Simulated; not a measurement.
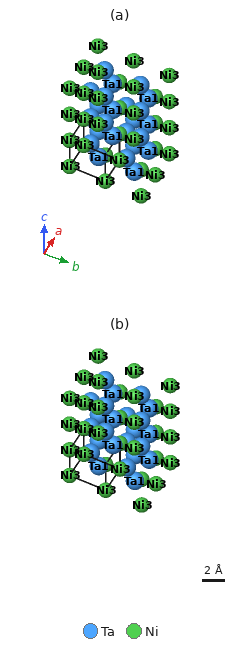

The structure of a crystal of Ta2Ni (a generated structure, set up in Cmmm) (coarse preliminary run) before (top) and after (bottom) a relaxation, at one scale.

A spheres-only model of the cell of the calculation, repeated 2 × 2 × 3 with one cell outlined, seen from a free direction.

Method: DFT PBE, scalar-relativistic, plane waves, PAW. (plane-wave cutoff 420 eV; k-point mesh 4 × 4 × 6; occupations gaussian; smearing width 0.1 eV; no spin polarisation; cell and atoms relaxed; force threshold 0.04 eV/Å; at most 70 steps)

What changed between the two?

Answer. Over 4 accepted moves (5 points after the start) the energy falls by 21.4 meV per cell of the calculation. Largest force component: 0.23 eV/Å at the start, 0.0067 eV/Å at the end. Pressure: 0.28 GPa at the start and 0.04 GPa at the end. At 1 point the geometry stayed and the basis and grid were re-selected for the new cell (energy shift of less than 0.05 meV per cell of the calculation at most each time). The largest moves relative to the cell, 0.011 Å, are those of Ta atoms. Ni stays in place. Cell: a = b 4.463 → 4.496 Å (+0.7 %), c 2.735 → 2.693 Å (−1.5 %), γ 114.7° → 114.5°. Volume +0.1 %. Some distances before and after: Ni–Ni 2.735 → 2.693 Å, Ta–Ta 2.735 → 2.693 Å, Ta–Ta 2.584 → 2.618 Å, Ni–Ta 2.717 → 2.728 Å. The space group stays Cmmm (No. 65). The run took 11 s on 1 thread of Intel(R) Xeon(R) Platinum 8488C (Sapphire Rapids), on a shared host, peak memory 0.42 GiB.

Limits of the set-up: the k-point mesh is coarse for a cell with partly filled bands.
